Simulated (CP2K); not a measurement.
# SiN2H4F (SMILES N[Si](N)F): PM6

What is the vertical electron affinity of SiN2H4F at PM6? 

Program for the calculation: CP2K 2026.2.

## Step 1: Starting point

SiN2H4F has 8 atoms, charge 0, and is taken as a doublet. SMILES: `N[Si](N)F`. The shape is that of a PBE0-D4/def2-TZVP optimisation. This is one conformer, not always the lowest.

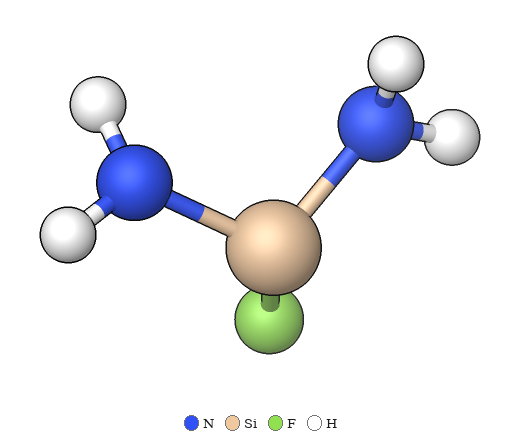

The structure, seen from a chosen angle (nitrogen blue, silicon light orange, fluorine green, hydrogen white).

## Step 2: A single-point energy at PM6

Contents of molecule.pdb:

```
HETATM    1 N    MOL A   1      -0.815   1.032  -0.360  1.00  0.00           N
HETATM    2 Si   MOL A   1       0.517  -0.021  -0.581  1.00  0.00          SI
HETATM    3 N    MOL A   1       0.780  -0.793   0.911  1.00  0.00           N
HETATM    4 F    MOL A   1       0.045  -0.971  -1.794  1.00  0.00           F
HETATM    5 H    MOL A   1      -1.332   1.349  -1.165  1.00  0.00           H
HETATM    6 H    MOL A   1      -0.764   1.745   0.350  1.00  0.00           H
HETATM    7 H    MOL A   1       1.649  -1.255   1.120  1.00  0.00           H
HETATM    8 H    MOL A   1       0.011  -1.142   1.463  1.00  0.00           H
END
```

Contents of gas.inp:

```
&GLOBAL
  PROJECT_NAME gas
  RUN_TYPE ENERGY
  PRINT_LEVEL MEDIUM
&END GLOBAL

&FORCE_EVAL
  METHOD QUICKSTEP
  &DFT
    MULTIPLICITY 2
    UKS T
    &QS
      METHOD PM6
      EPS_DEFAULT 1.0E-10
      &SE
        &COULOMB
          CUTOFF [angstrom] 50
          RC_RANGE [angstrom] 0
        &END COULOMB
        &EXCHANGE
          CUTOFF [angstrom] 50
          RC_RANGE [angstrom] 0
        &END EXCHANGE
      &END SE
    &END QS
    &POISSON
      PERIODIC NONE
      POISSON_SOLVER ANALYTIC
    &END POISSON
    &SCF
      SCF_GUESS ATOMIC
      EPS_SCF 1.0E-06
      MAX_SCF 30
      &OT
        MINIMIZER CG
        PRECONDITIONER FULL_ALL
      &END OT
      &OUTER_SCF
        EPS_SCF 1.0E-06
        MAX_SCF 10
      &END OUTER_SCF
    &END SCF
    &PRINT
      &MOMENTS
        PERIODIC F
        REFERENCE COM
        MAX_MOMENT 1
      &END MOMENTS
      &MO_CUBES
        NLUMO 1
        NHOMO -1
        WRITE_CUBE F
      &END MO_CUBES
      &HIRSHFELD OFF
      &END HIRSHFELD
    &END PRINT
  &END DFT
  &SUBSYS
    &CELL
      ABC 13 13 13.3
      PERIODIC NONE
    &END CELL
    &TOPOLOGY
      COORD_FILE_NAME molecule.pdb
      COORD_FILE_FORMAT PDB
      CONN_FILE_FORMAT OFF
      &CENTER_COORDINATES
      &END CENTER_COORDINATES
    &END TOPOLOGY
  &END SUBSYS
&END FORCE_EVAL
```

Command:

```bash
$ OMP_NUM_THREADS=1 cp2k.psmp -i gas.inp > gas.out 2>&1
```

Output:

```text
CP2K| version string:                                       CP2K version 2026.2
[...]
 GLOBAL| Method name                                                        CP2K
[...]
 GLOBAL| Run type                                                         ENERGY
[...]
                             - Atoms:                                          8
[...]
                             - Spherical basis functions:                     25
[...]
 Number of electrons:                                                         13
[...]
     1 OT CG       0.15E+00    0.0     0.17754338       -30.5608112100 -3.06E+01
[...]
    10 OT CG       0.86E+00    0.0     0.00000039       -35.2545295092 -4.86E-10
  *** SCF run converged in    10 steps ***
  Core-core repulsion energy [eV]:                           1392.03644591662896
  Core Hamiltonian energy [eV]:                             -1597.34662250683914
  Two-electron integral energy [eV]:                        -1508.02871713493982
  Electronic energy [eV]:                                   -2351.36098107430871
  Total energy [eV]:                                         -959.32453515767997
  Atomic reference energy [eV]:                               955.83366755220857
  Heat of formation [kcal/mol]:                               -80.50132576890294
[...]
 SE_DIPOLE| Moment [Debye]         -0.10358295      -1.11471044      -2.09270885
 SE_DIPOLE| Derivative [a.u.]       0.00000000       0.00000000       0.00000000
 *** WARNING in qs_scf_post_se.F:140 :: Printing of MO cube files not ***
 *** implemented for Semi-Empirical method.                           ***
 ENERGY| Total FORCE_EVAL ( QS ) energy [hartree]            -35.254529509220120
[...]
```

Run time: 1.5 s. Hardware: 1 thread of Arm Neoverse N1, shared host; peak memory 0.14 GiB.

## Step 3: The singlet anion at the same level

molecule.pdb is that of step 2.

Contents of qs.inp:

```
&GLOBAL
  PROJECT_NAME qs
  RUN_TYPE ENERGY
  PRINT_LEVEL MEDIUM
&END GLOBAL

&FORCE_EVAL
  METHOD QUICKSTEP
  &DFT
    CHARGE -1
    MULTIPLICITY 1
    &QS
      METHOD PM6
      EPS_DEFAULT 1.0E-10
      &SE
        &COULOMB
          CUTOFF [angstrom] 50
          RC_RANGE [angstrom] 0
        &END COULOMB
        &EXCHANGE
          CUTOFF [angstrom] 50
          RC_RANGE [angstrom] 0
        &END EXCHANGE
      &END SE
    &END QS
    &POISSON
      PERIODIC NONE
      POISSON_SOLVER ANALYTIC
    &END POISSON
    &SCF
      SCF_GUESS ATOMIC
      EPS_SCF 1.0E-06
      MAX_SCF 30
      &OT ON
        MINIMIZER CG
        PRECONDITIONER FULL_ALL
      &END OT
      &OUTER_SCF
        EPS_SCF 1.0E-06
        MAX_SCF 10
      &END OUTER_SCF
    &END SCF
    &PRINT
      &MOMENTS
        PERIODIC F
        REFERENCE COM
        MAX_MOMENT 1
      &END MOMENTS
      &MO_CUBES
        NLUMO 1
        NHOMO -1
        WRITE_CUBE F
      &END MO_CUBES
      &HIRSHFELD OFF
      &END HIRSHFELD
    &END PRINT
  &END DFT
  &SUBSYS
    &CELL
      ABC [angstrom] 13 13 13.3
      PERIODIC NONE
    &END CELL
    &TOPOLOGY
      COORD_FILE_NAME molecule.pdb
      COORD_FILE_FORMAT PDB
      CONN_FILE_FORMAT OFF
      &CENTER_COORDINATES
      &END CENTER_COORDINATES
    &END TOPOLOGY
  &END SUBSYS
&END FORCE_EVAL
```

Command:

```bash
$ OMP_NUM_THREADS=1 cp2k.psmp -i qs.inp -o qs.out
```

Output:

```text
CP2K| version string:                                       CP2K version 2026.2
[...]
 GLOBAL| Method name                                                        CP2K
[...]
 GLOBAL| Run type                                                         ENERGY
[...]
                             - Atoms:                                          8
[...]
                             - Spherical basis functions:                     25
[...]
 Number of electrons:                                                         26
[...]
     1 OT CG       0.15E+00    0.0     0.34161572       -30.8829110727 -3.09E+01
[...]
     9 OT CG       0.42E+00    0.0     0.00000051       -35.2908888656 -1.63E-10
  *** SCF run converged in     9 steps ***
  Core-core repulsion energy [eV]:                           1392.03644591662896
  Core Hamiltonian energy [eV]:                             -1624.21199975448098
  Two-electron integral energy [eV]:                        -1456.27673944525645
  Electronic energy [eV]:                                   -2352.35036947710933
  Total energy [eV]:                                         -960.31392356048048
  Atomic reference energy [eV]:                               955.83366755220857
  Heat of formation [kcal/mol]:                              -103.31716616370505
[...]
 SE_DIPOLE| Moment [Debye]          2.50229867       0.44127704      -2.56447079
 SE_DIPOLE| Derivative [a.u.]       0.00000000       0.00000000       0.00000000
 *** WARNING in qs_scf_post_se.F:140 :: Printing of MO cube files not ***
 *** implemented for Semi-Empirical method.                           ***
 ENERGY| Total FORCE_EVAL ( QS ) energy [hartree]            -35.290888865584208
[...]
```

Run time: 0.95 s. Hardware: 1 thread of Arm Neoverse N1, shared host; peak memory 0.14 GiB.

## Step 4: Summary of results

At PM6:

```
                                         quantity            value
                    doublet SiN2H4F: total energy     -35.25453 Eh
                   doublet SiN2H4F: dipole moment           2.37 D
               doublet SiN2H4F: heat of formation   -80.5 kcal/mol
                      singlet anion: total energy     -35.29089 Eh
                 singlet anion: heat of formation  -103.3 kcal/mol
vertical electron affinity (to the singlet anion)         0.989 eV
```

At fixed nuclei the extra electron is bound by 0.99 eV (22.8 kcal/mol). A minimal valence basis can't be trusted even for the sign of an electron affinity.
